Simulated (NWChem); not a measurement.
## CuF2: energy and gradient calculation

System: CuF2, multiplicity 2, SMILES [F][Cu][F].
Method: LRC-wPBE/def2-SVP, ROKS (NWChem 7.3.0).

The geometry comes from this level: GFN2-xTB.

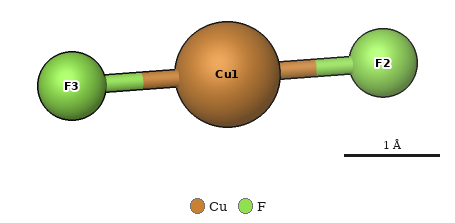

**Figure 1.** The structure as given in the input (ball-and-stick view, seen at a tilt; atoms are numbered from 1 in the order of the input). Sticks mark near contacts. Bond lengths as drawn: Cu–F 1.70 Å.

## Input file
```python
from ase import Atoms
from ase.calculators.nwchem import NWChem

mol = Atoms(['Cu', 'F', 'F'], positions=[
    [0.000170, 0.000100, -0.000210],
    [-0.016560, -0.020420, 1.700130],
    [0.016390, 0.020320, -1.699920],
])

calc = NWChem(
    label='cuf2',
    theory='dft',
    memory='2200 mb',
    basis='def2-SVP',
    basispar='spherical bse',
    dft={'xc': 'xwpbe 1.00 cpbe96 1.0 hfexch 1.00', 'cam': '0.3 cam_alpha 0.00 cam_beta 1.00', 'mult': '2', 'rodft': None, 'cgmin': None, 'grid': 'medium', 'convergence': 'energy 1e-10 rabuck 15', 'direct': None, 'iterations': '100'},
)
mol.calc = calc

forces = mol.get_forces()
print(f"energy = {mol.get_potential_energy():.6f} eV")
print("forces (eV/A):")
for s, f in zip(mol.symbols, forces):
    print(f"{s:2s} {f[0]:10.5f} {f[1]:10.5f} {f[2]:10.5f}")
```

## File cuf2.nwi
```
title "cuf2"

permanent_dir cuf2

scratch_dir cuf2

start cuf2

geometry units angstrom nocenter noautosym noautoz
  Cu 1.7000000000000001e-04 1.0000000000000000e-04 -2.1000000000000001e-04
  F  -1.6559999999999998e-02 -2.0420000000000001e-02 1.7001299999999999e+00
  F  1.6389999999999998e-02 2.0320000000000001e-02 -1.6999200000000001e+00
end

memory 2200 mb

basis spherical bse noprint
   * library def2-SVP
end

dft
  xc xwpbe 1.00 cpbe96 1.0 hfexch 1.00
  cam 0.3 cam_alpha 0.00 cam_beta 1.00
  mult 2
  rodft
  cgmin
  grid medium
  convergence energy 1e-10 rabuck 15
  direct
  iterations 100
end

task dft gradient
```

Run on 1 thread of INTEL XEON PLATINUM @ 2.10GHz (Emerald Rapids), 24 GiB of memory available, shared host.

Command:
```bash
export ASE_NWCHEM_COMMAND="nwchem PREFIX.nwi > PREFIX.nwo"
python run.py
```

## What the program printed
```
0:dft_cg_solve:                    cg not ready for SMEAR:Received an Error in Communication
--------------------------------------------------------------------------
MPI_ABORT was invoked on rank 0 in communicator MPI COMM 3 DUP FROM 0
  Proc: [[1466,0],0]
  Errorcode: -1

NOTE: invoking MPI_ABORT causes Open MPI to kill all MPI processes.
You may or may not see output from other processes, depending on
exactly when Open MPI kills them.
--------------------------------------------------------------------------
ase.calculators.calculator.CalculationFailed: Calculator "nwchem" failed with command "nwchem cuf2.nwi > cuf2.nwo" failed in . with error code 255
```

## What the run reported

| quantity | value |
| --- | --- |
| outcome | refused by the program |
| basis functions | 59 |

## Diagnosis

Settings chosen away from the usual ones: solver set to rabuck; scf_conv set to 1e-10 (from 1e-08). The program refused the input: “dft_cg_solve:                    cg not ready for SMEAR”

The NWChem run behind this (3 atoms in its input) lasted 0.99 s of wall time on one thread of Intel Xeon Platinum 8581C (Emerald Rapids). The machine was shared with other jobs, which can slow a run.
